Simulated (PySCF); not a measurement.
# C2H7ClSi2: core binding energies at several levels of theory, part 2 of 4

PySCF 2.14.0. Atoms count from 0. Earlier steps stand in the parts before.

## Step 5: Core-electron binding energies: PBE0, X2C

What the job is given:

```
{"job": {"kind": "xps", "xc": "PBE0"}, "charge": 0, "multiplicity": 1}
Cl     1.599403    -2.405579     0.302366
C      0.866429    -0.922632    -0.349840
Si     0.916098     0.711875     0.643267
C     -0.818814     1.128150    -0.020671
Si    -1.034566    -0.721189    -0.414453
H      1.285517    -0.745622    -1.355612
H      0.893233     0.440748     2.109986
H      2.025735     1.658703     0.316138
H     -0.773587     1.741446    -0.935551
H     -1.532681     1.588732     0.676625
H     -1.703555    -1.083781    -1.701187
H     -1.677198    -1.453548     0.715239
```

Method: delta-SCF UKS PBE0, pcX-2 on the ionised atom, pcseg-1 elsewhere, spin-free X2C.

Output:

```text
ground state, core basis on atom 0 (Cl), 159 functions
  cycle   1  E = -1121.60990915  |g| = 3.41e-01
  cycle   2  E = -1121.60531130  |g| = 3.65e-01
  cycle   3  E = -1121.64042910  |g| = 4.55e-02
  cycle   4  E = -1121.64093489  |g| = 2.19e-02
  cycle   5  E = -1121.64105553  |g| = 2.51e-03
  cycle   6  E = -1121.64105806  |g| = 1.16e-03
  cycle   7  E = -1121.64105690  |g| = 4.00e-04
  E(ground) = -1121.64084718 Eh
hole in Cl 1s of atom 0
  cycle   1  E = -1016.56178456  |g| = 5.51e+00
  cycle   2  E = -1017.10018736  |g| = 2.05e+00
  cycle   3  E = -1017.58781308  |g| = 6.96e-01
  cycle   4  E = -1017.77644996  |g| = 2.49e-01
  cycle   5  E = -1017.80853877  |g| = 9.41e-02
  cycle   6  E = -1017.81296747  |g| = 1.23e-02
  cycle   7  E = -1017.81303476  |g| = 6.61e-03
  cycle   8  E = -1017.81305996  |g| = 1.58e-03
  cycle   9  E = -1017.81306105  |g| = 2.30e-04
  E(ion) = -1017.81274325 Eh   <S^2> = 0.7513   hole on atom = 1.000   binding energy = 2825.307 eV
hole in Cl 2p of atom 0
  cycle   1  E = -1113.61213328  |g| = 1.65e+00
  cycle   2  E = -1113.67026939  |g| = 1.18e+00
  cycle   3  E = -1114.04325830  |g| = 2.42e-01
  cycle   4  E = -1114.06993508  |g| = 1.20e-01
  cycle   5  E = -1114.07771679  |g| = 3.06e-02
  cycle   6  E = -1114.07817780  |g| = 5.86e-03
  cycle   7  E = -1114.07819783  |g| = 1.92e-03
  cycle   8  E = -1114.07819991  |g| = 7.83e-04
  cycle   9  E = -1114.07820154  |g| = 1.28e-04
  E(ion) = -1114.07793087 Eh   <S^2> = 0.7534   hole on atom = 1.001   binding energy = 205.797 eV
  2p3/2 = 205.083 eV   2p1/2 = 206.737 eV
ground state, core basis on atom 1 (C), 148 functions
  cycle   1  E = -1121.45761957  |g| = 6.00e-02
  cycle   2  E = -1121.45750508  |g| = 2.94e-02
  cycle   3  E = -1121.45753918  |g| = 2.74e-02
  cycle   4  E = -1121.45773876  |g| = 1.80e-03
  cycle   5  E = -1121.45773830  |g| = 1.77e-04
  E(ground) = -1121.45760823 Eh
hole in C 1s of atom 1
  cycle   1  E = -1110.19064399  |g| = 1.53e+00
  cycle   2  E = -1109.27111551  |g| = 1.99e+00
  cycle   3  E = -1110.72171886  |g| = 3.50e-01
  cycle   4  E = -1110.77293193  |g| = 1.20e-01
  cycle   5  E = -1110.78070217  |g| = 2.00e-02
  cycle   6  E = -1110.78092945  |g| = 5.36e-03
  cycle   7  E = -1110.78094934  |g| = 2.57e-03
  cycle   8  E = -1110.78095787  |g| = 1.28e-03
  cycle   9  E = -1110.78095813  |g| = 4.28e-04
  E(ion) = -1110.78081554 Eh   <S^2> = 0.7686   hole on atom = 1.000   binding energy = 290.530 eV
ground state, core basis on atom 2 (Si), 159 functions
  cycle   1  E = -1121.52164607  |g| = 2.09e-01
  cycle   2  E = -1121.52158071  |g| = 4.05e-02
  cycle   3  E = -1121.52139683  |g| = 4.50e-02
  cycle   4  E = -1121.52189319  |g| = 7.28e-03
  cycle   5  E = -1121.52190629  |g| = 7.64e-04
  cycle   6  E = -1121.52190645  |g| = 1.13e-04
  E(ground) = -1121.52193440 Eh
hole in Si 1s of atom 2
  cycle   1  E = -1052.65460312  |g| = 4.39e+00
  cycle   2  E = -1052.94688287  |g| = 1.96e+00
  cycle   3  E = -1053.50934585  |g| = 6.25e-01
  cycle   4  E = -1053.71797644  |g| = 1.94e-01
  cycle   5  E = -1053.74075862  |g| = 4.39e-02
  cycle   6  E = -1053.74155646  |g| = 1.97e-02
  cycle   7  E = -1053.74175795  |g| = 3.88e-03
  cycle   8  E = -1053.74176664  |g| = 9.74e-04
  cycle   9  E = -1053.74176831  |g| = 3.71e-04
  E(ion) = -1053.74182075 Eh   <S^2> = 0.7521   hole on atom = 1.000   binding energy = 1844.391 eV
hole in Si 2p of atom 2
  cycle   1  E = -1117.26549620  |g| = 1.23e+00
  cycle   2  E = -1117.22220437  |g| = 1.01e+00
  cycle   3  E = -1117.57711389  |g| = 1.95e-01
  cycle   4  E = -1117.60075713  |g| = 5.33e-02
  cycle   5  E = -1117.60213887  |g| = 2.47e-02
  cycle   6  E = -1117.60246341  |g| = 4.36e-03
  cycle   7  E = -1117.60247298  |g| = 1.28e-03
  cycle   8  E = -1117.60247487  |g| = 6.58e-04
  cycle   9  E = -1117.60247451  |g| = 2.65e-04
  E(ion) = -1117.60252269 Eh   <S^2> = 0.7539   hole on atom = 1.002   binding energy = 106.653 eV
  2p3/2 = 106.438 eV   2p1/2 = 107.054 eV
ground state, core basis on atom 3 (C), 148 functions
  cycle   1  E = -1121.45570301  |g| = 5.85e-02
  cycle   2  E = -1121.45569938  |g| = 1.60e-02
  cycle   3  E = -1121.45569350  |g| = 1.68e-02
  cycle   4  E = -1121.45577095  |g| = 1.62e-03
  cycle   5  E = -1121.45577005  |g| = 1.19e-04
  E(ground) = -1121.45579437 Eh
hole in C 1s of atom 3
  cycle   1  E = -1110.23583968  |g| = 1.52e+00
  cycle   2  E = -1109.74012466  |g| = 1.69e+00
  cycle   3  E = -1110.78696325  |g| = 2.60e-01
  cycle   4  E = -1110.81550504  |g| = 6.08e-02
  cycle   5  E = -1110.81735393  |g| = 2.10e-02
  cycle   6  E = -1110.81758589  |g| = 6.08e-03
  cycle   7  E = -1110.81760738  |g| = 2.44e-03
  cycle   8  E = -1110.81761261  |g| = 6.37e-04
  cycle   9  E = -1110.81761321  |g| = 1.61e-04
  E(ion) = -1110.81763378 Eh   <S^2> = 0.7641   hole on atom = 1.000   binding energy = 289.479 eV
```

Run time: 84 s. Hardware: 1 thread of Arm Neoverse N1, shared host; peak memory 0.61 GiB.

Binding energies by hole, beside the orbital energy of the ground state; the difference holds orbital relaxation and, for a density functional, its self-interaction error:

| hole | stands for | environment | ΔSCF (eV; 2p as the shell's mean) | −ε (eV) | ⟨S²⟩ |
| --- | --- | --- | --- | --- | --- |
| Cl1s on Cl0 | Cl0 | chlorine bonded to C | 2825.31 | 2776.9 | 0.751 |
| Cl2p on Cl0 | Cl0 | chlorine bonded to C | 205.63 | 197.2 | 0.753 |
| C1s on C1 | C1 | sp3 CH bonded to Cl and 2 Si | 290.53 | 279.6 | 0.769 |
| Si1s on Si2 | Si2, Si4 | silicon bonded to 2 C, 2 H, in a 4-membered ring | 1844.39 | 1806.9 | 0.752 |
| Si2p on Si2 | Si2, Si4 | silicon bonded to 2 C, 2 H, in a 4-membered ring | 106.64 | 99.8 | 0.754 |
| C1s on C3 | C3 | sp3 CH2 bonded to 2 Si | 289.48 | 278.3 | 0.764 |

Each hole run stands for the others of its class of like atoms.

With the spin-orbit splitting: Cl0 2p3/2 205.08, 2p1/2 206.74 eV; Si2 2p3/2 106.44, 2p1/2 107.05 eV. The table gives each 2p level as the mean over the whole 2p shell (two parts 2p3/2, one part 2p1/2), which differs a little from the single hole in the log.

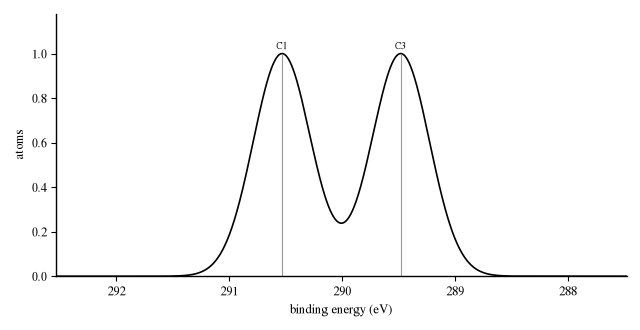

The C1s photoelectron lines, weighted by the number of atoms. Lines are broadened to a width of 0.60 eV (Gaussian).

## Step 6: X-ray photoelectron lines: PBE, X2C

Settings changed since step 5:

```diff
@@ -1,2 +1,2 @@
-{"job": {"kind": "xps", "xc": "PBE0"}, "charge": 0, "multiplicity": 1}
+{"job": {"kind": "xps", "xc": "PBE"}, "charge": 0, "multiplicity": 1}
 Cl     1.599403    -2.405579     0.302366
```

Level: delta-SCF UKS PBE, pcX-2 on the ionised atom, pcseg-1 elsewhere, spin-free X2C.

Output:

```text
ground state, core basis on atom 0 (Cl), 159 functions
  cycle   1  E = -1121.47668874  |g| = 4.87e-01
  cycle   2  E = -1121.36163302  |g| = 7.84e-01
  cycle   3  E = -1121.53765242  |g| = 1.13e-01
  cycle   4  E = -1121.54098153  |g| = 4.73e-02
  cycle   5  E = -1121.54146976  |g| = 1.37e-02
  cycle   6  E = -1121.54151501  |g| = 5.57e-03
  cycle   7  E = -1121.54152426  |g| = 7.75e-04
  cycle   8  E = -1121.54152317  |g| = 1.48e-04
  E(ground) = -1121.54120621 Eh
hole in Cl 1s of atom 0
  cycle   1  E = -1016.50676054  |g| = 5.56e+00
  cycle   2  E = -1015.34077050  |g| = 2.73e+00
  cycle   3  E = -1002.50218175  |g| = 3.80e+00
  cycle   4  E = -1017.69231571  |g| = 3.80e-01
  cycle   5  E = -1017.61966948  |g| = 5.42e-01
  cycle   6  E = -1017.76648292  |g| = 3.76e-02
  cycle   7  E = -1017.76670461  |g| = 3.78e-02
  cycle   8  E = -1017.76747599  |g| = 1.03e-02
  cycle   9  E = -1017.76754404  |g| = 1.31e-03
  cycle  10  E = -1017.76754593  |g| = 4.10e-04
  E(ion) = -1017.76710509 Eh   <S^2> = 0.7510   hole on atom = 1.000   binding energy = 2823.837 eV
hole in Cl 2p of atom 0
  cycle   1  E = -1113.52388771  |g| = 1.67e+00
  cycle   2  E = -1111.94715329  |g| = 1.89e+00
  cycle   3  E = -1113.28100761  |g| = 1.06e+00
  cycle   4  E = -1113.96179567  |g| = 2.16e-01
  cycle   5  E = -1113.97996145  |g| = 1.63e-01
  cycle   6  E = -1113.99247295  |g| = 4.30e-02
  cycle   7  E = -1113.99347386  |g| = 1.58e-02
  cycle   8  E = -1113.99361009  |g| = 4.45e-03
  cycle   9  E = -1113.99361890  |g| = 4.35e-04
  E(ion) = -1113.99324088 Eh   <S^2> = 0.7519   hole on atom = 1.001   binding energy = 205.391 eV
  2p3/2 = 204.628 eV   2p1/2 = 206.302 eV
ground state, core basis on atom 1 (C), 148 functions
  cycle   1  E = -1121.35523374  |g| = 7.33e-02
  cycle   2  E = -1121.35487724  |g| = 4.17e-02
  cycle   3  E = -1121.35457215  |g| = 5.41e-02
  cycle   4  E = -1121.35534201  |g| = 2.79e-03
  cycle   5  E = -1121.35534414  |g| = 3.25e-04
  E(ground) = -1121.35513372 Eh
hole in C 1s of atom 1
  cycle   1  E = -1110.10190687  |g| = 1.54e+00
  cycle   2  E = -1106.77628453  |g| = 2.73e+00
  cycle   3  E = -1110.31067828  |g| = 7.86e-01
  cycle   4  E = -1110.58284365  |g| = 4.42e-01
  cycle   5  E = -1110.67593992  |g| = 1.80e-01
  cycle   6  E = -1110.69270371  |g| = 2.71e-02
  cycle   7  E = -1110.69305285  |g| = 1.08e-02
  cycle   8  E = -1110.69311040  |g| = 3.10e-03
  cycle   9  E = -1110.69311408  |g| = 3.77e-04
  E(ion) = -1110.69289611 Eh   <S^2> = 0.7647   hole on atom = 1.000   binding energy = 290.134 eV
ground state, core basis on atom 2 (Si), 159 functions
  cycle   1  E = -1121.42082980  |g| = 2.68e-01
  cycle   2  E = -1121.42046968  |g| = 6.16e-02
  cycle   3  E = -1121.41930154  |g| = 8.58e-02
  cycle   4  E = -1121.42108693  |g| = 1.90e-02
  cycle   5  E = -1121.42117157  |g| = 2.93e-03
  cycle   6  E = -1121.42117644  |g| = 5.03e-04
  cycle   7  E = -1121.42117750  |g| = 2.00e-04
  E(ground) = -1121.42115142 Eh
hole in Si 1s of atom 2
  cycle   1  E = -1052.58739000  |g| = 4.42e+00
  cycle   2  E = -1051.70013896  |g| = 2.65e+00
  cycle   3  E = -1052.57701779  |g| = 1.24e+00
  cycle   4  E = -1053.56993916  |g| = 4.31e-01
  cycle   5  E = -1053.63696500  |g| = 2.90e-01
  cycle   6  E = -1053.68129574  |g| = 6.64e-02
  cycle   7  E = -1053.68349783  |g| = 1.84e-02
  cycle   8  E = -1053.68367881  |g| = 6.96e-03
  cycle   9  E = -1053.68370542  |g| = 1.70e-03
  cycle  10  E = -1053.68370586  |g| = 4.91e-04
  E(ion) = -1053.68372040 Eh   <S^2> = 0.7516   hole on atom = 1.000   binding energy = 1843.229 eV
hole in Si 2p of atom 2
  cycle   1  E = -1117.17407903  |g| = 1.24e+00
  cycle   2  E = -1116.44083042  |g| = 1.55e+00
  cycle   3  E = -1117.38999175  |g| = 4.15e-01
  cycle   4  E = -1117.50331495  |g| = 1.37e-01
  cycle   5  E = -1117.50845212  |g| = 1.02e-01
  cycle   6  E = -1117.51413923  |g| = 1.75e-02
  cycle   7  E = -1117.51431141  |g| = 3.95e-03
  cycle   8  E = -1117.51432022  |g| = 1.12e-03
  cycle   9  E = -1117.51432300  |g| = 3.84e-04
  E(ion) = -1117.51432621 Eh   <S^2> = 0.7524   hole on atom = 1.002   binding energy = 106.310 eV
  2p3/2 = 106.090 eV   2p1/2 = 106.714 eV
ground state, core basis on atom 3 (C), 148 functions
  cycle   1  E = -1121.35402349  |g| = 7.37e-02
  cycle   2  E = -1121.35386449  |g| = 3.11e-02
  cycle   3  E = -1121.35375541  |g| = 3.74e-02
  cycle   4  E = -1121.35414915  |g| = 5.82e-03
  cycle   5  E = -1121.35415990  |g| = 4.85e-04
  E(ground) = -1121.35411634 Eh
hole in C 1s of atom 3
  cycle   1  E = -1110.14520924  |g| = 1.53e+00
  cycle   2  E = -1107.92621773  |g| = 2.42e+00
  cycle   3  E = -1110.55602410  |g| = 5.10e-01
  cycle   4  E = -1110.67811761  |g| = 2.76e-01
  cycle   5  E = -1110.72538506  |g| = 7.67e-02
  cycle   6  E = -1110.72847808  |g| = 1.20e-02
  cycle   7  E = -1110.72852859  |g| = 8.63e-03
  cycle   8  E = -1110.72856756  |g| = 2.74e-03
  cycle   9  E = -1110.72857224  |g| = 9.24e-04
  cycle  10  E = -1110.72857273  |g| = 2.20e-04
  E(ion) = -1110.72853249 Eh   <S^2> = 0.7615   hole on atom = 1.000   binding energy = 289.137 eV
```

Wall time 41 s (1 thread of Arm Neoverse N1, shared host); peak memory 0.55 GiB.

Binding energies by hole, beside the orbital energy of the ground state; the difference holds orbital relaxation and, for a density functional, its self-interaction error:

| hole | stands for | environment | ΔSCF (eV; 2p as the shell's mean) | −ε (eV) | ⟨S²⟩ |
| --- | --- | --- | --- | --- | --- |
| Cl1s on Cl0 | Cl0 | chlorine bonded to C | 2823.84 | 2748.2 | 0.751 |
| Cl2p on Cl0 | Cl0 | chlorine bonded to C | 205.19 | 189.9 | 0.752 |
| C1s on C1 | C1 | sp3 CH bonded to Cl and 2 Si | 290.13 | 270.3 | 0.765 |
| Si1s on Si2 | Si2, Si4 | silicon bonded to 2 C, 2 H, in a 4-membered ring | 1843.23 | 1783.7 | 0.752 |
| Si2p on Si2 | Si2, Si4 | silicon bonded to 2 C, 2 H, in a 4-membered ring | 106.30 | 94.3 | 0.752 |
| C1s on C3 | C3 | sp3 CH2 bonded to 2 Si | 289.14 | 269.1 | 0.762 |

Each hole run stands for the others of its class of like atoms.

With the spin-orbit splitting: Cl0 2p3/2 204.63, 2p1/2 206.30 eV; Si2 2p3/2 106.09, 2p1/2 106.71 eV. The table gives each 2p level as the mean over the whole 2p shell (two parts 2p3/2, one part 2p1/2), which differs a little from the single hole in the log.

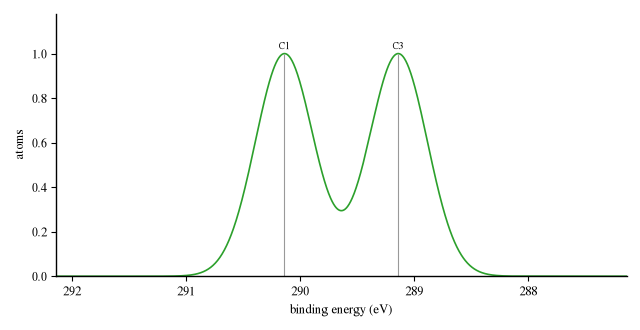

The C1s photoelectron lines, weighted by the number of atoms. Lines are broadened to a width of 0.60 eV (Gaussian).

## Step 7: X-ray photoelectron lines: HF, X2C

Settings changed since step 6:

```diff
@@ -1,2 +1,2 @@
-{"job": {"kind": "xps", "xc": "PBE"}, "charge": 0, "multiplicity": 1}
+{"job": {"kind": "xps", "xc": "HF"}, "charge": 0, "multiplicity": 1}
 Cl     1.599403    -2.405579     0.302366
```

Method: delta-SCF UKS HF, pcX-2 on the ionised atom, pcseg-1 elsewhere, spin-free X2C.

Output:

```text
ground state, core basis on atom 0 (Cl), 159 functions
  cycle   1  E = -1119.58055287  |g| = 4.22e-01
  cycle   2  E = -1119.64308272  |g| = 2.28e-01
  cycle   3  E = -1119.65597585  |g| = 5.83e-02
  cycle   4  E = -1119.65761403  |g| = 1.04e-02
  cycle   5  E = -1119.65766736  |g| = 3.68e-03
  cycle   6  E = -1119.65767454  |g| = 1.28e-03
  cycle   7  E = -1119.65767567  |g| = 3.80e-04
  E(ground) = -1119.65767567 Eh
hole in Cl 1s of atom 0
  cycle   1  E = -1014.45989820  |g| = 5.42e+00
  cycle   2  E = -1015.55532857  |g| = 1.16e+00
  cycle   3  E = -1015.68047996  |g| = 1.21e-01
  cycle   4  E = -1015.68422830  |g| = 2.59e-02
  cycle   5  E = -1015.68455224  |g| = 6.65e-03
  cycle   6  E = -1015.68459130  |g| = 2.49e-03
  cycle   7  E = -1015.68459963  |g| = 9.22e-04
  cycle   8  E = -1015.68460105  |g| = 4.11e-04
  E(ion) = -1015.68460105 Eh   <S^2> = 0.7529   hole on atom = 1.000   binding energy = 2829.251 eV
hole in Cl 2p of atom 0
  cycle   1  E = -1111.64234728  |g| = 1.63e+00
  cycle   2  E = -1112.04442912  |g| = 5.69e-01
  cycle   3  E = -1112.09853375  |g| = 3.83e-02
  cycle   4  E = -1112.09955419  |g| = 1.77e-02
  cycle   5  E = -1112.09981239  |g| = 8.02e-03
  cycle   6  E = -1112.09991155  |g| = 3.64e-03
  cycle   7  E = -1112.09993757  |g| = 1.67e-03
  cycle   8  E = -1112.09994432  |g| = 6.63e-04
  cycle   9  E = -1112.09994528  |g| = 2.45e-04
  E(ion) = -1112.09994528 Eh   <S^2> = 0.7637   hole on atom = 1.001   binding energy = 205.656 eV
  2p3/2 = 205.093 eV   2p1/2 = 206.699 eV
ground state, core basis on atom 1 (C), 148 functions
  cycle   1  E = -1119.47919377  |g| = 3.27e-02
  cycle   2  E = -1119.47938412  |g| = 8.09e-03
  cycle   3  E = -1119.47940242  |g| = 4.02e-03
  cycle   4  E = -1119.47940753  |g| = 8.05e-04
  cycle   5  E = -1119.47940799  |g| = 2.76e-04
  E(ground) = -1119.47940799 Eh
hole in C 1s of atom 1
  cycle   1  E = -1108.20652765  |g| = 1.50e+00
  cycle   2  E = -1108.44958588  |g| = 9.79e-01
  cycle   3  E = -1108.78606137  |g| = 1.44e-01
  cycle   4  E = -1108.79583371  |g| = 2.75e-02
  cycle   5  E = -1108.79669029  |g| = 1.63e-02
  cycle   6  E = -1108.79733350  |g| = 9.87e-03
  cycle   7  E = -1108.79768018  |g| = 4.73e-03
  cycle   8  E = -1108.79776027  |g| = 2.34e-03
  cycle   9  E = -1108.79777845  |g| = 1.25e-03
  cycle  10  E = -1108.79778375  |g| = 5.06e-04
  cycle  11  E = -1108.79778450  |g| = 1.55e-04
  E(ion) = -1108.79778450 Eh   <S^2> = 0.8128   hole on atom = 1.000   binding energy = 290.662 eV
ground state, core basis on atom 2 (Si), 159 functions
  cycle   1  E = -1119.54212714  |g| = 7.41e-02
  cycle   2  E = -1119.54237040  |g| = 1.13e-02
  cycle   3  E = -1119.54239337  |g| = 5.70e-03
  cycle   4  E = -1119.54240226  |g| = 9.13e-04
  cycle   5  E = -1119.54240270  |g| = 2.65e-04
  E(ground) = -1119.54240270 Eh
hole in Si 1s of atom 2
  cycle   1  E = -1050.58820014  |g| = 4.32e+00
  cycle   2  E = -1051.52613236  |g| = 1.03e+00
  cycle   3  E = -1051.64444354  |g| = 1.05e-01
  cycle   4  E = -1051.64862937  |g| = 2.45e-02
  cycle   5  E = -1051.64898984  |g| = 6.04e-03
  cycle   6  E = -1051.64904530  |g| = 3.07e-03
  cycle   7  E = -1051.64906105  |g| = 1.88e-03
  cycle   8  E = -1051.64907093  |g| = 9.60e-04
  cycle   9  E = -1051.64907425  |g| = 3.94e-04
  E(ion) = -1051.64907425 Eh   <S^2> = 0.7555   hole on atom = 1.000   binding energy = 1847.472 eV
hole in Si 2p of atom 2
  cycle   1  E = -1115.30080789  |g| = 1.21e+00
  cycle   2  E = -1115.58607689  |g| = 4.27e-01
  cycle   3  E = -1115.62886768  |g| = 3.88e-02
  cycle   4  E = -1115.62986452  |g| = 1.54e-02
  cycle   5  E = -1115.63011762  |g| = 7.41e-03
  cycle   6  E = -1115.63022792  |g| = 4.54e-03
  cycle   7  E = -1115.63027765  |g| = 2.45e-03
  cycle   8  E = -1115.63029964  |g| = 8.91e-04
  cycle   9  E = -1115.63030213  |g| = 3.06e-04
  E(ion) = -1115.63030213 Eh   <S^2> = 0.7662   hole on atom = 1.002   binding energy = 106.454 eV
  2p3/2 = 106.264 eV   2p1/2 = 106.858 eV
ground state, core basis on atom 3 (C), 148 functions
  cycle   1  E = -1119.47542248  |g| = 2.78e-02
  cycle   2  E = -1119.47552573  |g| = 4.40e-03
  cycle   3  E = -1119.47553201  |g| = 1.85e-03
  cycle   4  E = -1119.47553312  |g| = 4.23e-04
  E(ground) = -1119.47553312 Eh
hole in C 1s of atom 3
  cycle   1  E = -1108.25361936  |g| = 1.50e+00
  cycle   2  E = -1108.59252607  |g| = 8.31e-01
  cycle   3  E = -1108.82709433  |g| = 1.07e-01
  cycle   4  E = -1108.83205105  |g| = 2.09e-02
  cycle   5  E = -1108.83262918  |g| = 1.34e-02
  cycle   6  E = -1108.83294231  |g| = 7.34e-03
  cycle   7  E = -1108.83306726  |g| = 2.23e-03
  cycle   8  E = -1108.83307777  |g| = 6.93e-04
  cycle   9  E = -1108.83307850  |g| = 2.17e-04
  E(ion) = -1108.83307850 Eh   <S^2> = 0.7866   hole on atom = 1.000   binding energy = 289.596 eV
```

Run time: 52 s. Hardware: 1 thread of Arm Neoverse N1, shared host; peak memory 0.53 GiB.

Binding energies by hole, beside the orbital energy of the ground state; the difference holds orbital relaxation and, for a density functional, its self-interaction error:

| hole | stands for | environment | ΔSCF (eV; 2p as the shell's mean) | −ε (eV) | ⟨S²⟩ |
| --- | --- | --- | --- | --- | --- |
| Cl1s on Cl0 | Cl0 | chlorine bonded to C | 2829.25 | 2862.6 | 0.753 |
| Cl2p on Cl0 | Cl0 | chlorine bonded to C | 205.63 | 218.1 | 0.764 |
| C1s on C1 | C1 | sp3 CH bonded to Cl and 2 Si | 290.66 | 306.8 | 0.813 |
| Si1s on Si2 | Si2, Si4 | silicon bonded to 2 C, 2 H, in a 4-membered ring | 1847.47 | 1876.3 | 0.755 |
| Si2p on Si2 | Si2, Si4 | silicon bonded to 2 C, 2 H, in a 4-membered ring | 106.46 | 115.4 | 0.766 |
| C1s on C3 | C3 | sp3 CH2 bonded to 2 Si | 289.60 | 305.4 | 0.787 |

Each hole run stands for the others of its class of like atoms.

With the spin-orbit splitting: Cl0 2p3/2 205.09, 2p1/2 206.70 eV; Si2 2p3/2 106.26, 2p1/2 106.86 eV. The table gives each 2p level as the mean over the whole 2p shell (two parts 2p3/2, one part 2p1/2), which differs a little from the single hole in the log.

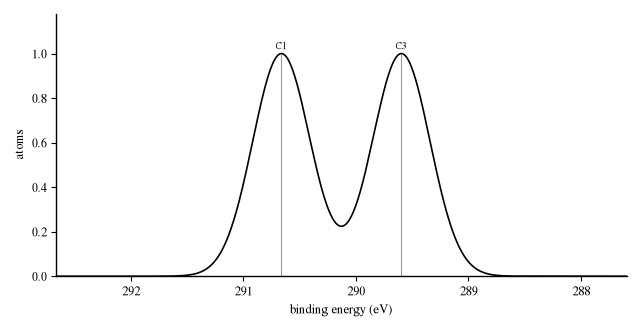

The C1s photoelectron lines, weighted by the number of atoms. Lines are broadened to a width of 0.60 eV (Gaussian).

(Part 2 of 4 ends here.)
